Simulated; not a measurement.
## Geometry relaxation, with input and output: AlBH3SCl

System: AlBH3SCl.
Method: RKS PBE0-D4/def2-SVP.

The input holds or restrains some coordinates. Figures and captions count atoms from 1; the log counts them from 0 in places.

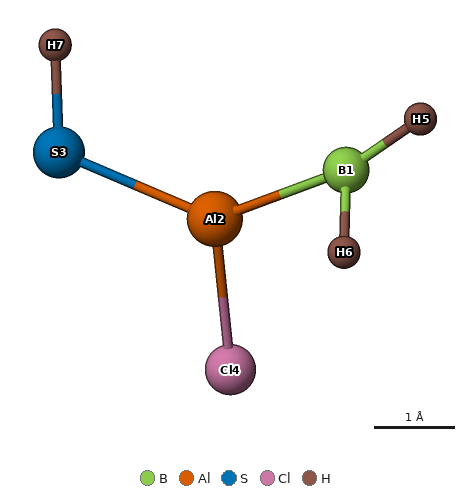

The starting structure (ball-and-stick view, seen at a tilt; atoms are numbered from 1 in the order of the input). Sticks mark near contacts.

## The input
```yaml
crystal:
  periodic: [false, false, false]
  atoms:
    - { symbol: B, position_ang: [-0.865334, 1.386476, 0.00946] }
    - { symbol: Al, position_ang: [0.71526, 0.082178, -0.503126] }
    - { symbol: S, position_ang: [1.926807, -1.389919, 0.565925] }
    - { symbol: Cl, position_ang: [1.375436, 0.216789, -2.503165] }
    - { symbol: H, position_ang: [-1.936536, 1.80002, 0.391122] }
    - { symbol: H, position_ang: [-0.247976, 2.366242, -0.398932] }
    - { symbol: H, position_ang: [1.295982, -1.998275, 1.59557] }
basis:
  gaussian: { orbitals: def2-SVP }
hamiltonian:
  xc: pbe0
  dispersion: d4
output:
  forces: true
relax:
  f_tol: 0.02
  max_steps: 50
  escape_saddle: false
  constraints: [{ sites: [4, 0, 1, 2] }, { sites: [0, 1, 2, 6] }]
scf:
  lower_state_search: "off"
```

Hardware: 1 thread of Arm Neoverse V2, 24 GiB of memory available, shared host.

Launched with:
```bash
dft run input.yaml --threads 1 --pin off --max-ram 2560MiB --backend cpu --events-out ev --progress --plain --runs-dir out
```

## The program's output
```
The last accepted step is kept in [file] (removed where the run ends without a failure and the disk answers)
Engine: dft, aarch64-unknown-linux-gnu
Functional definition: PBE0
  parameter a = 0.25
  parameter kappa = 0.804
  parameter beta = 0.06672455060314922
  exchange = (1 - a)*pbe_x(kappa = kappa, mu = beta*pi^2/3) + a*exact_x
  correlation = pbe_c(beta = beta)
these checks for a lower state are left out or cut short: stability, starts, cluster_reference, orbital_swaps, neighbouring_geometries, increment
844 factors; integrals over basis functions are off by at most 2.8e-4 eV
mean field evaluation 1: about -30658.1707 eV, gradient 1.9e1 eV
mean field evaluation 2: about -30658.5733 eV, gradient 1.7e1 eV
mean field evaluation 4: about -30659.4405 eV, gradient 5.8e-1 eV
mean field evaluation 8: about -30659.4560 eV, gradient 1.8e-2 eV
mean field evaluation 16: about -30659.4560 eV, gradient 4.7e-6 eV
mean field -30659.45595457 eV, -1126.7142246049 hartree, gradient 1.1e-6 eV, S^2 0.000000; 0 other end points of the search recorded, 0 dependent functions left out
the calculation of the forces begins
reference -30659.45598252 eV, -1126.7142256318 hartree; 27, 27 occupied and 56, 56 virtual orbitals, 844 factors
relax step   1: F+E_penalty+E_count = -30659.59622149 eV  Δ(F+E_penalty+E_count) = +0.000e0 eV  max|allowed force component| = 2.177e-1 eV/Å  Δτ_max = 0.0000 Å  (15 SCF iters, accepted)
these checks for a lower state are left out or cut short: stability, starts, cluster_reference, orbital_swaps, neighbouring_geometries, increment
844 factors; integrals over basis functions are off by at most 2.9e-4 eV
mean field -30659.48112426 eV, -1126.7151495740 hartree, gradient 1.3e-6 eV, S^2 0.000000; 0 other end points of the search recorded, 0 dependent functions left out
the calculation of the forces begins
reference -30659.48115208 eV, -1126.7151505962 hartree; 27, 27 occupied and 56, 56 virtual orbitals, 844 factors
relax step   2: F+E_penalty+E_count = -30659.62119846 eV  Δ(F+E_penalty+E_count) = -2.498e-2 eV  max|allowed force component| = 7.776e-2 eV/Å  Δτ_max = 0.1143 Å  (18 SCF iters, accepted)
these checks for a lower state are left out or cut short: stability, starts, cluster_reference, orbital_swaps, neighbouring_geometries, increment
844 factors; integrals over basis functions are off by at most 2.9e-4 eV
mean field evaluation 32: about -30659.5001 eV, gradient 2.0e-6 eV
mean field -30659.50014481 eV, -1126.7158485663 hartree, gradient 2.0e-6 eV, S^2 0.000000; 0 other end points of the search recorded, 0 dependent functions left out
the calculation of the forces begins
reference -30659.50017256 eV, -1126.7158495861 hartree; 27, 27 occupied and 56, 56 virtual orbitals, 844 factors
relax step   3: F+E_penalty+E_count = -30659.64025350 eV  Δ(F+E_penalty+E_count) = -1.906e-2 eV  max|allowed force component| = 3.138e-1 eV/Å  Δτ_max = 0.1956 Å  (18 SCF iters, accepted)
these checks for a lower state are left out or cut short: stability, starts, cluster_reference, orbital_swaps, neighbouring_geometries, increment
844 factors; integrals over basis functions are off by at most 2.9e-4 eV
mean field -30659.50869736 eV, -1126.7161628666 hartree, gradient 1.2e-6 eV, S^2 0.000000; 0 other end points of the search recorded, 0 dependent functions left out
the calculation of the forces begins
reference -30659.50872508 eV, -1126.7161638854 hartree; 27, 27 occupied and 56, 56 virtual orbitals, 844 factors
relax step   4: F+E_penalty+E_count = -30659.64912531 eV  Δ(F+E_penalty+E_count) = -8.872e-3 eV  max|allowed force component| = 1.414e-1 eV/Å  Δτ_max = 0.1474 Å  (19 SCF iters, accepted)
these checks for a lower state are left out or cut short: stability, starts, cluster_reference, orbital_swaps, neighbouring_geometries, increment
844 factors; integrals over basis functions are off by at most 2.9e-4 eV
mean field -30659.50884573 eV, -1126.7161683189 hartree, gradient 3.0e-6 eV, S^2 0.000000; 0 other end points of the search recorded, 0 dependent functions left out
the calculation of the forces begins
reference -30659.50887348 eV, -1126.7161693389 hartree; 27, 27 occupied and 56, 56 virtual orbitals, 844 factors
relax step   5: F+E_penalty+E_count = -30659.64947929 eV  Δ(F+E_penalty+E_count) = -3.540e-4 eV  max|allowed force component| = 4.309e-2 eV/Å  Δτ_max = 0.0915 Å  (18 SCF iters, accepted)
these checks for a lower state are left out or cut short: stability, starts, cluster_reference, orbital_swaps, neighbouring_geometries, increment
844 factors; integrals over basis functions are off by at most 2.9e-4 eV
mean field -30659.51001410 eV, -1126.7162112558 hartree, gradient 1.7e-6 eV, S^2 0.000000; 0 other end points of the search recorded, 0 dependent functions left out
the calculation of the forces begins
reference -30659.51004183 eV, -1126.7162122751 hartree; 27, 27 occupied and 56, 56 virtual orbitals, 844 factors
relax step   6: F+E_penalty+E_count = -30659.65068614 eV  Δ(F+E_penalty+E_count) = -1.207e-3 eV  max|allowed force component| = 2.269e-2 eV/Å  Δτ_max = 0.0521 Å  (18 SCF iters, accepted)
these checks for a lower state are left out or cut short: stability, starts, cluster_reference, orbital_swaps, neighbouring_geometries, increment
844 factors; integrals over basis functions are off by at most 2.9e-4 eV
mean field -30659.51004244 eV, -1126.7162122973 hartree, gradient 1.6e-6 eV, S^2 0.000000; 0 other end points of the search recorded, 0 dependent functions left out
the calculation of the forces begins
reference -30659.51007016 eV, -1126.7162133162 hartree; 27, 27 occupied and 56, 56 virtual orbitals, 844 factors
relax step   7: F+E_penalty+E_count = -30659.65070935 eV  Δ(F+E_penalty+E_count) = -2.321e-5 eV  max|allowed force component| = 3.039e-3 eV/Å  Δτ_max = 0.0086 Å  (13 SCF iters, accepted)
```

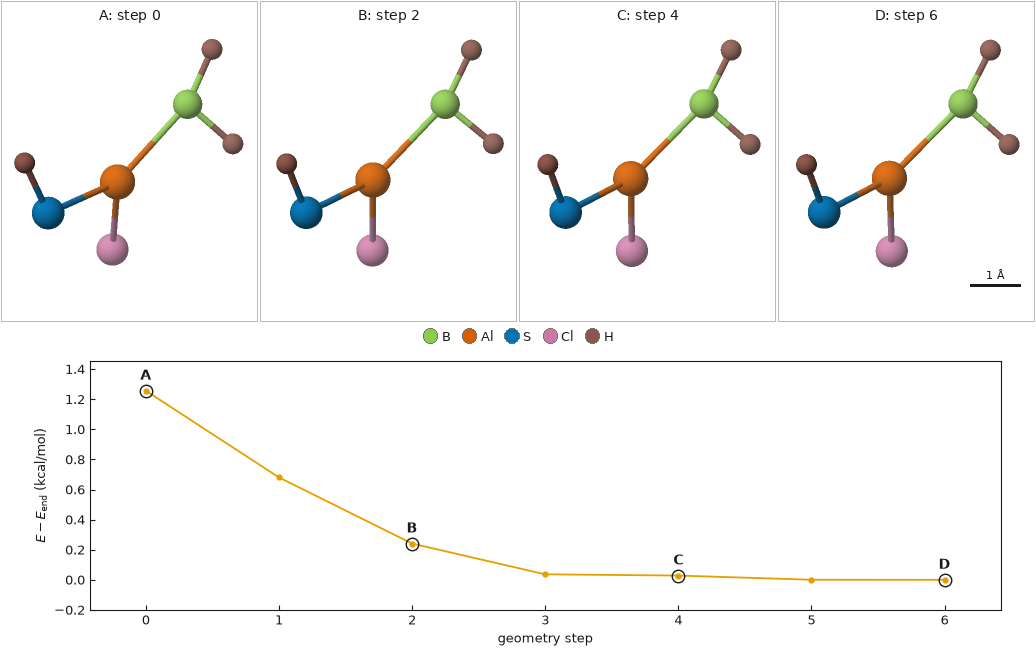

Frames of the restrained relaxation (ball-and-stick view, seen at a tilt) above the curves, on which the letters mark them (the first geometry is step 0 here and step 1 in the log).

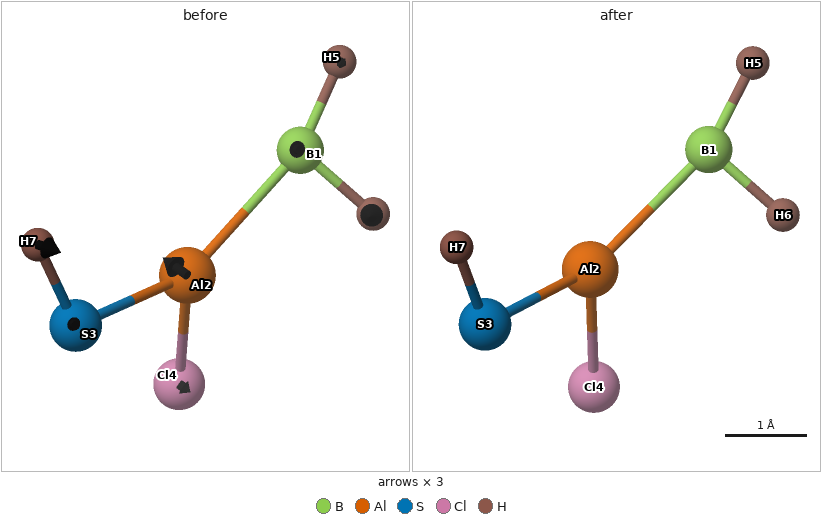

Before (left) and after (right) the restrained relaxation, at one scale (ball-and-stick view, seen at a tilt). The black arrows give the displacements, magnified 3 times. Over 6 geometry steps the energy falls by 1.26 kcal/mol. Largest force component: 0.22 eV/Å at the start, 0.003 eV/Å at the end. The largest move after the best rigid fit is that of Al2, 0.15 Å. By element the largest moves are Al 0.15 Å, H 0.14 Å, B 0.07 Å, Cl 0.06 Å, S 0.05 Å. Among the contacts that change: B1–H6 1.228 → 1.233 Å. (Atoms are counted from 1 in the order of the input.)

```
Total energy: -30659.65073708 eV, -1126.7213827299 hartree
Atom 0 at    -0.865334     1.386476     0.009460 Å, force     0.783461     0.806926     0.141532 eV/Å
Atom 1 at     0.715260     0.082178    -0.503126 Å, force    -0.762380    -0.231664     0.282430 eV/Å
Atom 2 at     1.926807    -1.389919     0.565925 Å, force     0.586426    -0.222417    -0.134722 eV/Å
Atom 3 at     1.659389     0.555196    -2.326665 Å, force     0.001963    -0.003039     0.000528 eV/Å
Atom 4 at    -1.936536     1.800020     0.391122 Å, force    -0.186165    -0.762293    -0.163038 eV/Å
Atom 5 at    -0.155525     2.392132    -0.065094 Å, force    -0.001098    -0.001608     0.000297 eV/Å
Atom 6 at     1.295982    -1.998275     1.595570 Å, force    -0.422206     0.414094    -0.127027 eV/Å
Dipole moment:    -0.408297     0.005158     0.360919 e Å
Checks for a lower state left out: stability, starts, cluster_reference, orbital_swaps, neighbouring_geometries, increment
```

## Trajectory as extended XYZ (Å, eV, eV/Å), 7 frames, from step=1 to step=7
```
7
Properties=species:S:1:pos:R:3:forces:R:3 step=1 energy=-30659.59622
B    -0.8653    1.3865    0.0095    0.6956   0.7444  -0.4453
Al    0.7153    0.0822   -0.5031   -0.9461  -0.5913   0.3842
S     1.9268   -1.3899    0.5659    0.7087  -0.2676  -0.1591
Cl    1.3754    0.2168   -2.5032    0.0301   0.1261   0.1027
H    -1.9365    1.8000    0.3911   -0.0496  -0.7242   0.1116
H    -0.2480    2.3662   -0.3989   -0.0264   0.2177   0.0940
H     1.2960   -1.9983    1.5956   -0.4124   0.4949  -0.0881
7
Properties=species:S:1:pos:R:3:forces:R:3 step=2 energy=-30659.62120
B    -0.8653    1.3865    0.0095    0.7472   1.0441  -0.2833
Al    0.7153    0.0822   -0.5031   -0.9178  -0.4520   0.3405
S     1.9268   -1.3899    0.5659    0.6786  -0.2508  -0.1686
Cl    1.4132    0.3028   -2.4807    0.0485   0.0720   0.0752
H    -1.9365    1.8000    0.3911   -0.1441  -0.8180   0.0576
H    -0.2518    2.4167   -0.2965    0.0039  -0.0735   0.0778
H     1.2960   -1.9983    1.5956   -0.4163   0.4783  -0.0991
7
Properties=species:S:1:pos:R:3:forces:R:3 step=3 energy=-30659.64025
B    -0.8653    1.3865    0.0095    0.9240   1.1898  -0.0241
Al    0.7153    0.0822   -0.5031   -0.7973  -0.2887   0.1770
S     1.9268   -1.3899    0.5659    0.6284  -0.2287  -0.1599
Cl    1.5379    0.4402   -2.4189   -0.0175   0.0014   0.1563
H    -1.9365    1.8000    0.3911   -0.1883  -0.8060  -0.0818
H    -0.1939    2.4298   -0.1473   -0.1283  -0.3138   0.0466
H     1.2960   -1.9983    1.5956   -0.4210   0.4460  -0.1141
7
Properties=species:S:1:pos:R:3:forces:R:3 step=4 energy=-30659.64912
B    -0.8653    1.3865    0.0095    0.8422   0.9705   0.0714
Al    0.7153    0.0822   -0.5031   -0.7277  -0.2226   0.2018
S     1.9268   -1.3899    0.5659    0.5993  -0.2232  -0.1469
Cl    1.6324    0.5328   -2.3539   -0.0398  -0.0260   0.1088
H    -1.9365    1.8000    0.3911   -0.1861  -0.7800  -0.1301
H    -0.1691    2.4077   -0.0986   -0.0642  -0.1414   0.0195
H     1.2960   -1.9983    1.5956   -0.4236   0.4226  -0.1245
7
Properties=species:S:1:pos:R:3:forces:R:3 step=5 energy=-30659.64948
B    -0.8653    1.3865    0.0095    0.8203   0.7340   0.2429
Al    0.7153    0.0822   -0.5031   -0.8234  -0.2553   0.2603
S     1.9268   -1.3899    0.5659    0.5875  -0.2193  -0.1294
Cl    1.6369    0.5290   -2.3427    0.0273   0.0189  -0.0175
H    -1.9365    1.8000    0.3911   -0.1899  -0.7395  -0.2097
H    -0.1385    2.3810   -0.0166   -0.0023   0.0431  -0.0229
H     1.2960   -1.9983    1.5956   -0.4195   0.4181  -0.1238
7
Properties=species:S:1:pos:R:3:forces:R:3 step=6 energy=-30659.65069
B    -0.8653    1.3865    0.0095    0.7972   0.8289   0.1374
Al    0.7153    0.0822   -0.5031   -0.7538  -0.2362   0.2797
S     1.9268   -1.3899    0.5659    0.5815  -0.2232  -0.1305
Cl    1.6650    0.5489   -2.3255   -0.0042   0.0029   0.0004
H    -1.9365    1.8000    0.3911   -0.1860  -0.7631  -0.1626
H    -0.1552    2.3935   -0.0644   -0.0140  -0.0227   0.0013
H     1.2960   -1.9983    1.5956   -0.4208   0.4134  -0.1256
7
Properties=species:S:1:pos:R:3:forces:R:3 step=7 energy=-30659.65071
B    -0.8653    1.3865    0.0095    0.7835   0.8069   0.1415
Al    0.7153    0.0822   -0.5031   -0.7624  -0.2317   0.2824
S     1.9268   -1.3899    0.5659    0.5864  -0.2224  -0.1347
Cl    1.6594    0.5552   -2.3267    0.0020  -0.0030   0.0005
H    -1.9365    1.8000    0.3911   -0.1862  -0.7623  -0.1630
H    -0.1555    2.3921   -0.0651   -0.0011  -0.0016   0.0003
H     1.2960   -1.9983    1.5956   -0.4222   0.4141  -0.1270
```

## Results in brief

| quantity | value |
| --- | --- |
| outcome | converged under the restraints of the input |
| total energy | −30659.6507 eV |
| mean-field energy | −30659.5101 eV |
| largest force (length of the vector) at the end, held atoms and coordinates included | 1.134 eV/Å |
| wall time | 15 s |
| peak memory | 0.15 GiB |
